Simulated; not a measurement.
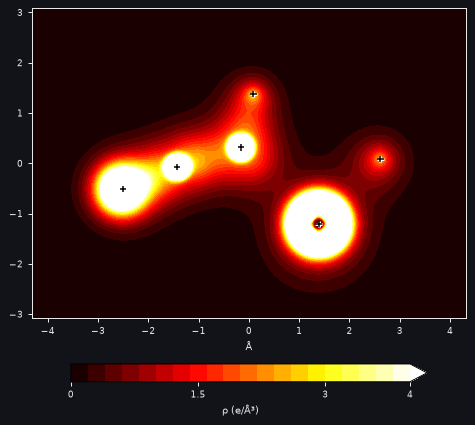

The electron density on a plane through atoms (crosses mark nuclei in the plane).

These are results of an electronic-structure code, isolated molecule in a Gaussian basis; Kohn-Sham density functional theory, functional PBE0, not measurements.

Candidates:
A. C2H2OSn
B. C2H9GaN (charge +1)
C. C2H4FNaSi

> Which system is this?

Candidate A: C2H2OSn on the molecular plane, which holds C, O, Sn and H. C–O (1.17 Å): ρ is about 3.7 e/Å³ halfway. C–C (1.32 Å): the density is about 2.3 e/Å³ at the midpoint.

Run times: 3 timed runs behind this (inputs of 6 to 13 atoms) needed 5.1 to 11 s of wall time each, on 2 threads of Intel Xeon at 2.7 GHz. The hosts were shared, and the program was a development build.
